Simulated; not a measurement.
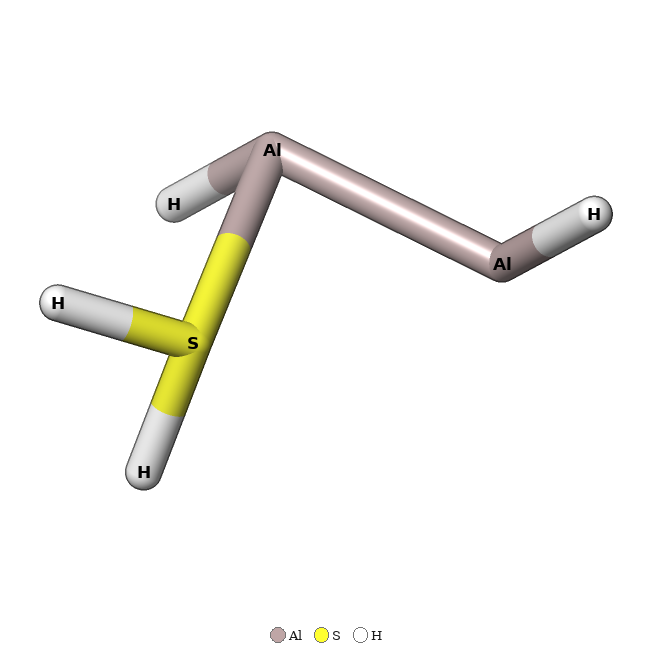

The geometry was computed by an optimisation with PBE0-D4/def2-TZVP. No frequency run is at hand to confirm it as a minimum. Method: RKS PBE0-D4/def2-TZVPP.

What does the calculation give?

The species is Al₂H₄S.
- HOMO energy (Kohn–Sham orbital): −4.91 eV
- LUMO energy (Kohn–Sham orbital): −1.82 eV
- HOMO–LUMO gap: 3.09 eV
- dispersion correction: −13.3 kJ/mol

The PBE0-D4/def2-TZVPP run behind this (7 atoms in its input) needed 3.5 s (wall time) on 2 threads of Intel Xeon Platinum 8175M. The host was shared, and the program was a development build.
